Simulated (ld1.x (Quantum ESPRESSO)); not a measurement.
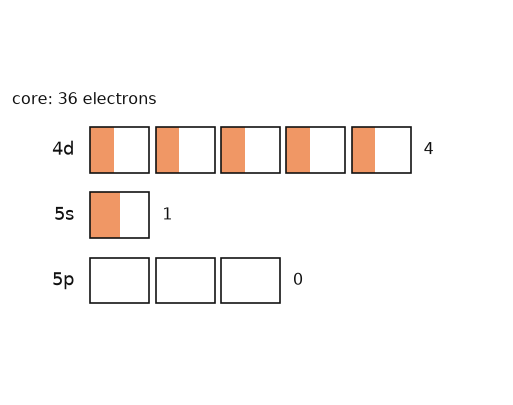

The valence shells of the reference configuration: a box for each of the 2l + 1 orbitals, shaded by the share of the shell that is filled, with the electron count at the right.

**Nb: pseudopotential generation (part 1 of 2)**

System: niobium (Nb, Z = 41), core [Kr], reference valence 4d4 5s1 5p0, valence charge 5.
Method: TM potential, PBE, fully relativistic, made with ld1.x (Quantum ESPRESSO) 7.5.

**Input file**
```
 &input
   title='Nb', zed=41., rel=2, dft='PBE', iswitch=3,
   config='[Kr] 4d4 4f-2 5s1 5p0', rel_dist='average',
   nld=7, rlderiv=5.75, eminld=-2.0, emaxld=5.0, deld=0.02
 /
 &inputp
   pseudotype=2, tm=.true., lloc=-2, rcloc=1.75,
   nlcc=.false.,
   file_pseudopw='Nb.UPF', file_wfcaegen='ae.wfc', file_wfcncgen='nc.wfc', file_beta='beta', file_chi='chi'
 /
4
5S  1  0   1.00   0.00  2.65  2.65  0.0
5P  2  1   0.00   0.00  5.32  5.32  0.0
4D  3  2   4.00   0.00  1.75  1.75  0.0
4F  4  3  -2.00   0.10  3.30  3.30  0.0
 &test
   configts(1)='4d4 5s1 5p0'
 /
```

**Input of the test run**
```
 &input
   title='Nb', zed=41., rel=2, dft='PBE', iswitch=2,
   config='[Kr] 4d4 4f-2 5s1 5p0', rel_dist='average'
 /
 &test
   file_pseudo='Nb.UPF', nconf=8,
   configts(1)='4d4 5s1 5p0',
   configts(2)='4d4 5s0 5p0',
   configts(3)='4d3 5s0 5p0',
   configts(4)='4d2 5s0 5p0',
   configts(5)='4d3 5s2 5p0',
   configts(6)='4d1 5s0 5p0',
   configts(7)='4d3 5s1 5p0',
   configts(8)='4d5 5s0 5p0'
 /
```

Run as:
```bash
ld1.x < Nb.in > Nb.out
```

**Output**
```
     Program LD1 v.7.5
     --------------------------- All-electron run ----------------------------

     Nb
     dirac relativistic calculation

     atomic number is 41.00
     dft =PBE   lsd =0 sic =0 latt =0  beta=0.20 tr2=1.0E-14
     Exchange-correlation= PBE
                           (   1   4   3   4   0   0   0)
     mesh =1227 r(mesh) = 100.62774 a.u. xmin = -7.00 dx = 0.01250
     1 Ry =  13.60569312 eV, c = 137.03599908

     n l j   nl                  e(Ry)          e(Ha)          e(eV)
     Spin orbit split results
     1 0 0.5 1S 1( 2.00)     -1381.7681      -690.8841    -18799.9130
     2 0 0.5 2S 1( 2.00)      -193.2371       -96.6185     -2629.1243
     2 1 0.5 2P 1( 2.00)      -177.3312       -88.6656     -2412.7140
     2 1 1.5 2P 1( 4.00)      -170.2915       -85.1457     -2316.9336
     3 0 0.5 3S 1( 2.00)       -32.2435       -16.1217      -438.6946
     3 1 0.5 3P 1( 2.00)       -26.2553       -13.1276      -357.2213
     3 1 1.5 3P 1( 4.00)       -25.1151       -12.5575      -341.7083
     4 0 0.5 4S 1( 2.00)        -4.2898        -2.1449       -58.3658
     4 1 0.5 4P 1( 2.00)        -2.6414        -1.3207       -35.9384
     4 1 1.5 4P 1( 4.00)        -2.4874        -1.2437       -33.8424
     3 2 1.5 3D 1( 4.00)       -14.5443        -7.2722      -197.8859
     3 2 2.5 3D 1( 6.00)       -14.3321        -7.1661      -194.9982
     4 2 1.5 4D 1( 1.60)        -0.2304        -0.1152        -3.1346
     4 2 2.5 4D 1( 2.40)        -0.2190        -0.1095        -2.9798
     5 0 0.5 5S 1( 1.00)        -0.2926        -0.1463        -3.9816
     5 1 0.5 5P 1( 0.00)        -0.0860        -0.0430        -1.1701
     5 1 1.5 5P 1( 0.00)        -0.0797        -0.0398        -1.0841
     Averaged results
     1 0     1S 1( 2.00)     -1381.7681      -690.8841    -18799.9130
     2 0     2S 1( 2.00)      -193.2371       -96.6185     -2629.1243
     2 1     2P 1( 6.00)      -172.6381       -86.3190     -2348.8604
     3 0     3S 1( 2.00)       -32.2435       -16.1217      -438.6946
     3 1     3P 1( 6.00)       -25.4952       -12.7476      -346.8793
     4 0     4S 1( 2.00)        -4.2898        -2.1449       -58.3658
     4 1     4P 1( 6.00)        -2.5387        -1.2694       -34.5410
     3 2     3D 1(10.00)       -14.4170        -7.2085      -196.1533
     4 2     4D 1( 4.00)        -0.2236        -0.1118        -3.0417
     5 0     5S 1( 1.00)        -0.2926        -0.1463        -3.9816
     5 1     5P 1( 0.00)        -0.0818        -0.0409        -1.1128

     final scf error:  6.7E-15 reached in  33 iterations

     Etot =   -7640.226950 Ry,   -3820.113475 Ha, -103950.583268 eV

     Ekin =    7908.810157 Ry,    3954.405078 Ha,  107604.843960 eV
     Encl =  -18451.095838 Ry,   -9225.547919 Ha, -251039.947750 eV
     Eh   =    3139.813466 Ry,    1569.906733 Ha,   42719.338489 eV
     Exc  =    -237.754735 Ry,    -118.877368 Ha,   -3234.817966 eV

     normalization and overlap integrals

     s(1S/1S) =  1.000000  <r> =   0.0361  <r2> =    0.0018  r(max) =   0.0235
     s(2S/2S) =  1.000000  <r> =   0.1577  <r2> =    0.0294  r(max) =   0.1335
     s(2P/2P) =  1.000000  <r> =   0.1346  <r2> =    0.0222  r(max) =   0.1040
     s(2P/2P) =  1.000000  <r> =   0.1391  <r2> =    0.0236  r(max) =   0.1080
     s(3S/3S) =  1.000000  <r> =   0.4430  <r2> =    0.2251  r(max) =   0.3961
     s(3P/3P) =  1.000000  <r> =   0.4386  <r2> =    0.2243  r(max) =   0.3815
     s(3P/3P) =  1.000000  <r> =   0.4491  <r2> =    0.2349  r(max) =   0.3912
     s(4S/4S) =  1.000000  <r> =   1.1593  <r2> =    1.5252  r(max) =   1.0371
     s(4P/4P) =  1.000000  <r> =   1.2821  <r2> =    1.8889  r(max) =   1.1040
     s(4P/4P) =  1.000000  <r> =   1.3137  <r2> =    1.9840  r(max) =   1.1319
     s(3D/3D) =  1.000000  <r> =   0.4310  <r2> =    0.2241  r(max) =   0.3325
     s(3D/3D) =  1.000000  <r> =   0.4345  <r2> =    0.2276  r(max) =   0.3367
     s(4D/4D) =  1.000000  <r> =   2.1945  <r2> =    6.1509  r(max) =   1.4902
     s(4D/4D) =  1.000000  <r> =   2.2300  <r2> =    6.3664  r(max) =   1.5090
     s(5S/5S) =  1.000000  <r> =   3.7300  <r2> =   16.0172  r(max) =   3.0769
     s(5P/5P) =  1.000000  <r> =   5.3644  <r2> =   33.9466  r(max) =   4.1534
     s(5P/5P) =  1.000000  <r> =   5.5268  <r2> =   36.0269  r(max) =   4.2585

     ------------------------ End of All-electron run ------------------------

     --------------------- Generating NC pseudopotential ---------------------

      Generating local potential from pseudized AE potential:
      Matching radius rcloc =   1.7500
      Enforcing V''(0)=0 (lloc=-2)

      Local pseudo, rcloc= 1.753 Estimated cut-off energy=    10.41 Ry

     Fully relativistic calculation: |psi|^2

     Wfc 5S LC norm =  0.99997317 SC norm =  0.00002663 missing  0.00000020

     Wfc 5P LC norm =  0.99998769 SC norm =  0.00001226 missing  0.00000005

     Wfc 5P LC norm =  0.99998843 SC norm =  0.00001077 missing  0.00000080

     Wfc 4D LC norm =  0.99991267 SC norm =  0.00008732 missing  0.00000000

     Wfc 4D LC norm =  0.99991489 SC norm =  0.00008504 missing  0.00000007

      Wfc   5S  rcut= 2.682  Using Troullier-Martins method

      Wfc   5P  rcut= 5.267  Using Troullier-Martins method

      Wfc   5P  rcut= 5.267  Using Troullier-Martins method

      Wfc   4D  rcut= 1.753  Using Troullier-Martins method

      Wfc   4D  rcut= 1.753  Using Troullier-Martins method

      Wfc   4F  rcut= 3.275  Using Troullier-Martins method

      Wfc   4F  rcut= 3.275  Using Troullier-Martins method

     ------------------- End of pseudopotential generation -------------------

     --------------------------- All-electron run ----------------------------

     Nb
     dirac relativistic calculation

     atomic number is 41.00
     dft =PBE   lsd =0 sic =0 latt =0  beta=0.20 tr2=1.0E-14
     Exchange-correlation= PBE
                           (   1   4   3   4   0   0   0)
     mesh =1227 r(mesh) = 100.62774 a.u. xmin = -7.00 dx = 0.01250
     1 Ry =  13.60569312 eV, c = 137.03599908

     n l j   nl                  e(Ry)          e(Ha)          e(eV)
     Spin orbit split results
     1 0 0.5 1S 1( 2.00)     -1381.7681      -690.8841    -18799.9130
     2 0 0.5 2S 1( 2.00)      -193.2371       -96.6185     -2629.1243
     2 1 0.5 2P 1( 2.00)      -177.3312       -88.6656     -2412.7140
     2 1 1.5 2P 1( 4.00)      -170.2915       -85.1457     -2316.9336
     3 0 0.5 3S 1( 2.00)       -32.2435       -16.1217      -438.6946
     3 1 0.5 3P 1( 2.00)       -26.2553       -13.1276      -357.2213
     3 1 1.5 3P 1( 4.00)       -25.1151       -12.5575      -341.7083
     4 0 0.5 4S 1( 2.00)        -4.2898        -2.1449       -58.3658
     4 1 0.5 4P 1( 2.00)        -2.6414        -1.3207       -35.9384
     4 1 1.5 4P 1( 4.00)        -2.4874        -1.2437       -33.8424
     3 2 1.5 3D 1( 4.00)       -14.5443        -7.2722      -197.8859
     3 2 2.5 3D 1( 6.00)       -14.3321        -7.1661      -194.9982
     4 2 1.5 4D 1( 1.60)        -0.2304        -0.1152        -3.1346
     4 2 2.5 4D 1( 2.40)        -0.2190        -0.1095        -2.9798
     5 0 0.5 5S 1( 1.00)        -0.2926        -0.1463        -3.9816
     5 1 0.5 5P 1( 0.00)        -0.0860        -0.0430        -1.1701
     5 1 1.5 5P 1( 0.00)        -0.0797        -0.0398        -1.0841
     Averaged results
     1 0     1S 1( 2.00)     -1381.7681      -690.8841    -18799.9130
     2 0     2S 1( 2.00)      -193.2371       -96.6185     -2629.1243
     2 1     2P 1( 6.00)      -172.6381       -86.3190     -2348.8604
     3 0     3S 1( 2.00)       -32.2435       -16.1217      -438.6946
     3 1     3P 1( 6.00)       -25.4952       -12.7476      -346.8793
     4 0     4S 1( 2.00)        -4.2898        -2.1449       -58.3658
     4 1     4P 1( 6.00)        -2.5387        -1.2694       -34.5410
     3 2     3D 1(10.00)       -14.4170        -7.2085      -196.1533
     4 2     4D 1( 4.00)        -0.2236        -0.1118        -3.0417
     5 0     5S 1( 1.00)        -0.2926        -0.1463        -3.9816
     5 1     5P 1( 0.00)        -0.0818        -0.0409        -1.1128

     final scf error:  6.7E-15 reached in  33 iterations

     Etot =   -7640.226950 Ry,   -3820.113475 Ha, -103950.583268 eV

     Ekin =    7908.810157 Ry,    3954.405078 Ha,  107604.843960 eV
     Encl =  -18451.095838 Ry,   -9225.547919 Ha, -251039.947750 eV
     Eh   =    3139.813466 Ry,    1569.906733 Ha,   42719.338489 eV
     Exc  =    -237.754735 Ry,    -118.877368 Ha,   -3234.817966 eV

     normalization and overlap integrals

     s(1S/1S) =  1.000000  <r> =   0.0361  <r2> =    0.0018  r(max) =   0.0235
     s(2S/2S) =  1.000000  <r> =   0.1577  <r2> =    0.0294  r(max) =   0.1335
     s(2P/2P) =  1.000000  <r> =   0.1346  <r2> =    0.0222  r(max) =   0.1040
     s(2P/2P) =  1.000000  <r> =   0.1391  <r2> =    0.0236  r(max) =   0.1080
     s(3S/3S) =  1.000000  <r> =   0.4430  <r2> =    0.2251  r(max) =   0.3961
     s(3P/3P) =  1.000000  <r> =   0.4386  <r2> =    0.2243  r(max) =   0.3815
     s(3P/3P) =  1.000000  <r> =   0.4491  <r2> =    0.2349  r(max) =   0.3912
     s(4S/4S) =  1.000000  <r> =   1.1593  <r2> =    1.5252  r(max) =   1.0371
     s(4P/4P) =  1.000000  <r> =   1.2821  <r2> =    1.8889  r(max) =   1.1040
     s(4P/4P) =  1.000000  <r> =   1.3137  <r2> =    1.9840  r(max) =   1.1319
     s(3D/3D) =  1.000000  <r> =   0.4310  <r2> =    0.2241  r(max) =   0.3325
     s(3D/3D) =  1.000000  <r> =   0.4345  <r2> =    0.2276  r(max) =   0.3367
     s(4D/4D) =  1.000000  <r> =   2.1945  <r2> =    6.1509  r(max) =   1.4902
     s(4D/4D) =  1.000000  <r> =   2.2300  <r2> =    6.3664  r(max) =   1.5090
     s(5S/5S) =  1.000000  <r> =   3.7300  <r2> =   16.0172  r(max) =   3.0769
     s(5P/5P) =  1.000000  <r> =   5.3644  <r2> =   33.9466  r(max) =   4.1534
     s(5P/5P) =  1.000000  <r> =   5.5268  <r2> =   36.0269  r(max) =   4.2585

     ------------------------ End of All-electron run ------------------------

     Computing logarithmic derivative in   5.78459
     Computing logarithmic derivative in   5.78459
     Computing the partial wave expansion
     R is outside the sphere for l=    0 j= 0.50
     R is outside the sphere for l=    1 j= 0.50
     R is outside the sphere for l=    1 j= 1.50
     R is outside the sphere for l=    2 j= 1.50
     R is outside the sphere for l=    2 j= 2.50
     R is outside the sphere for l=    3 j= 2.50
     R is outside the sphere for l=    3 j= 3.50

     ---------------------- Testing the pseudopotential ----------------------

     Nb
     dirac relativistic calculation

     atomic number is 41.00   valence charge is  5.00
     dft =PBE   lsd =0 sic =0 latt =0  beta=0.20 tr2=1.0E-14
     mesh =1227 r(mesh) = 100.62774 xmin = -7.00 dx = 0.01250

     n l  j  nl             e AE (Ry)       e PS (Ry)    De AE-PS (Ry)
     3 2 1.5 4D   1( 1.60)       -0.23039       -0.23037       -0.00002
     3 2 2.5 4D   1( 2.40)       -0.21901       -0.21902        0.00001
     1 0 0.5 5S   1( 1.00)       -0.29264       -0.29264        0.00000
     2 1 0.5 5P   1( 0.00)       -0.08600       -0.08600       -0.00000
     2 1 1.5 5P   1( 0.00)       -0.07968       -0.07968        0.00000

     eps = 5.6E-15  iter = 17

     Etot =   -7640.226950 Ry,   -3820.113475 Ha, -103950.583268 eV
     Etotps =    -9.610053 Ry,      -4.805027 Ha,    -130.751437 eV

     Ekin =      12.139878 Ry,       6.069939 Ha,     165.171456 eV
     Encl =     -26.534315 Ry,     -13.267157 Ha,    -361.017745 eV
     Ehrt =       9.190208 Ry,       4.595104 Ha,     125.039150 eV
     Ecxc =      -2.620864 Ry,      -1.310432 Ha,     -35.658673 eV
     Epseu=      -1.784961 Ry,      -0.892480 Ha,     -24.285625 eV

     ---------------------- End of pseudopotential test ----------------------
```

**Output of the test run (extracts)**
```
     ---------------------- Testing the pseudopotential ----------------------

     Nb
     dirac relativistic calculation

     atomic number is 41.00   valence charge is  5.00
     dft =PBE   lsd =0 sic =0 latt =0  beta=0.20 tr2=1.0E-14
     mesh =1227 r(mesh) = 100.62774 xmin = -7.00 dx = 0.01250

     n l  j  nl             e AE (Ry)       e PS (Ry)    De AE-PS (Ry)
     3 2 1.5 4D   1( 1.60)       -0.23039       -0.23037       -0.00002
     3 2 2.5 4D   1( 2.40)       -0.21901       -0.21902        0.00001
     1 0 0.5 5S   1( 1.00)       -0.29264       -0.29264        0.00000
     2 1 0.5 5P   1( 0.00)       -0.08600       -0.08600       -0.00000
     2 1 1.5 5P   1( 0.00)       -0.07968       -0.07968        0.00000

     eps = 7.9E-15  iter = 14

     Etot =   -7640.226950 Ry,   -3820.113475 Ha, -103950.583268 eV
     Etotps =    -9.610054 Ry,      -4.805027 Ha,    -130.751442 eV

     Ekin =      12.139878 Ry,       6.069939 Ha,     165.171450 eV
     Encl =     -26.534315 Ry,     -13.267157 Ha,    -361.017744 eV
     Ehrt =       9.190208 Ry,       4.595104 Ha,     125.039151 eV
     Ecxc =      -2.620864 Ry,      -1.310432 Ha,     -35.658673 eV
     Epseu=      -1.784961 Ry,      -0.892480 Ha,     -24.285625 eV

     ---------------------- End of pseudopotential test ----------------------

     ---------------------- Testing the pseudopotential ----------------------

     Nb
     dirac relativistic calculation

     atomic number is 41.00   valence charge is  5.00
     dft =PBE   lsd =0 sic =0 latt =0  beta=0.20 tr2=1.0E-14
     mesh =1227 r(mesh) = 100.62774 xmin = -7.00 dx = 0.01250

     n l  j  nl             e AE (Ry)       e PS (Ry)    De AE-PS (Ry)
     3 2 1.5 4D   1( 1.60)       -0.69155       -0.68660       -0.00495
     3 2 2.5 4D   1( 2.40)       -0.67928       -0.67435       -0.00494
     1 0 0.5 5S   1( 0.00)       -0.69236       -0.68668       -0.00567  !
     2 1 0.5 5P   1( 0.00)       -0.43058       -0.42941       -0.00117
     2 1 1.5 5P   1( 0.00)       -0.41912       -0.41845       -0.00067

     eps = 3.4E-15  iter =  8

     Etot =   -7639.739078 Ry,   -3819.869539 Ha, -103943.945428 eV
     Etotps =    -9.123971 Ry,      -4.561986 Ha,    -124.137955 eV
     dEtot_ae =       0.487872 Ry
     dEtot_ps =       0.486082 Ry,   Delta E=       0.001790 Ry

     Ekin =      12.814931 Ry,       6.407466 Ha,     174.356021 eV
     Encl =     -24.440246 Ry,     -12.220123 Ha,    -332.526485 eV
     Ehrt =       7.089331 Ry,       3.544666 Ha,      96.455264 eV
     Ecxc =      -2.352546 Ry,      -1.176273 Ha,     -32.008023 eV
     Epseu=      -2.235442 Ry,      -1.117721 Ha,     -30.414732 eV

     ---------------------- End of pseudopotential test ----------------------

     ---------------------- Testing the pseudopotential ----------------------

     Nb
     dirac relativistic calculation

     atomic number is 41.00   valence charge is  5.00
     dft =PBE   lsd =0 sic =0 latt =0  beta=0.20 tr2=1.0E-14
     mesh =1227 r(mesh) = 100.62774 xmin = -7.00 dx = 0.01250

     n l  j  nl             e AE (Ry)       e PS (Ry)    De AE-PS (Ry)
     3 2 1.5 4D   1( 1.20)       -1.41246       -1.40816       -0.00430
     3 2 2.5 4D   1( 1.80)       -1.39778       -1.39325       -0.00453
     1 0 0.5 5S   1( 0.00)       -1.24343       -1.24343        0.00000
     2 1 0.5 5P   1( 0.00)       -0.91074       -0.95012        0.03937  !
     2 1 1.5 5P   1( 0.00)       -0.89214       -0.96007        0.06793  !

     eps = 3.7E-15  iter =  7

     Etot =   -7638.707214 Ry,   -3819.353607 Ha, -103929.906209 eV
     Etotps =    -8.097272 Ry,      -4.048636 Ha,    -110.168997 eV
     dEtot_ae =       1.519736 Ry
     dEtot_ps =       1.512782 Ry,   Delta E=       0.006954 Ry

     Ekin =      11.142329 Ry,       5.571165 Ha,     151.599116 eV
     Encl =     -19.827072 Ry,      -9.913536 Ha,    -269.761058 eV
     Ehrt =       4.416155 Ry,       2.208078 Ha,      60.084852 eV
     Ecxc =      -1.796425 Ry,      -0.898213 Ha,     -24.441608 eV
     Epseu=      -2.032259 Ry,      -1.016130 Ha,     -27.650298 eV

     ---------------------- End of pseudopotential test ----------------------

     ---------------------- Testing the pseudopotential ----------------------

     Nb
     dirac relativistic calculation

     atomic number is 41.00   valence charge is  5.00
     dft =PBE   lsd =0 sic =0 latt =0  beta=0.20 tr2=1.0E-14
     mesh =1227 r(mesh) = 100.62774 xmin = -7.00 dx = 0.01250

     n l  j  nl             e AE (Ry)       e PS (Ry)    De AE-PS (Ry)
     3 2 1.5 4D   1( 0.80)       -2.25870       -2.25574       -0.00296
     3 2 2.5 4D   1( 1.20)       -2.24151       -2.23804       -0.00348
     1 0 0.5 5S   1( 0.00)       -1.87799       -2.27340        0.39541  !
     2 1 0.5 5P   1( 0.00)       -1.47869       -1.78537        0.30667  !
     2 1 1.5 5P   1( 0.00)       -1.45254       -1.84988        0.39734  !

     eps = 2.1E-15  iter =  7

     Etot =   -7636.890238 Ry,   -3818.445119 Ha, -103905.184999 eV
     Etotps =    -6.283555 Ry,      -3.141777 Ha,     -85.492115 eV
     dEtot_ae =       3.336711 Ry
     dEtot_ps =       3.326499 Ry,   Delta E=       0.010212 Ry

     Ekin =       8.397189 Ry,       4.198594 Ha,     114.249575 eV
     Encl =     -14.047945 Ry,      -7.023973 Ha,    -191.132031 eV
     Ehrt =       2.121183 Ry,       1.060591 Ha,      28.860161 eV
     Ecxc =      -1.153524 Ry,      -0.576762 Ha,     -15.694494 eV
     Epseu=      -1.600457 Ry,      -0.800228 Ha,     -21.775326 eV

     ---------------------- End of pseudopotential test ----------------------

     ---------------------- Testing the pseudopotential ----------------------

     Nb
     dirac relativistic calculation

     atomic number is 41.00   valence charge is  5.00
     dft =PBE   lsd =0 sic =0 latt =0  beta=0.20 tr2=1.0E-14
     mesh =1227 r(mesh) = 100.62774 xmin = -7.00 dx = 0.01250

     n l  j  nl             e AE (Ry)       e PS (Ry)    De AE-PS (Ry)
     3 2 1.5 4D   1( 1.20)       -0.34846       -0.35432        0.00586  !
     3 2 2.5 4D   1( 1.80)       -0.33557       -0.34132        0.00575  !
     1 0 0.5 5S   1( 2.00)       -0.34419       -0.34408       -0.00011
     2 1 0.5 5P   1( 0.00)       -0.11288       -0.11343        0.00055
     2 1 1.5 5P   1( 0.00)       -0.10476       -0.10521        0.00045

     eps = 3.2E-15  iter = 29

     Etot =   -7640.264923 Ry,   -3820.132461 Ha, -103951.099916 eV
     Etotps =    -9.645423 Ry,      -4.822711 Ha,    -131.232664 eV
     dEtot_ae =      -0.037973 Ry
     dEtot_ps =      -0.035369 Ry,   Delta E=      -0.002604 Ry

     Ekin =      10.362942 Ry,       5.181471 Ha,     140.995014 eV
     Encl =     -25.026178 Ry,     -12.513089 Ha,    -340.498501 eV
     Ehrt =       8.642096 Ry,       4.321048 Ha,     117.581711 eV
     Ecxc =      -2.467374 Ry,      -1.233687 Ha,     -33.570338 eV
     Epseu=      -1.156909 Ry,      -0.578455 Ha,     -15.740549 eV

     ---------------------- End of pseudopotential test ----------------------
```

(Continued in part 2.) Outcome of the run: generated, with a ghost state.

Timing: the calculation behind this took 2 s (wall time) on one thread (processor not recorded).
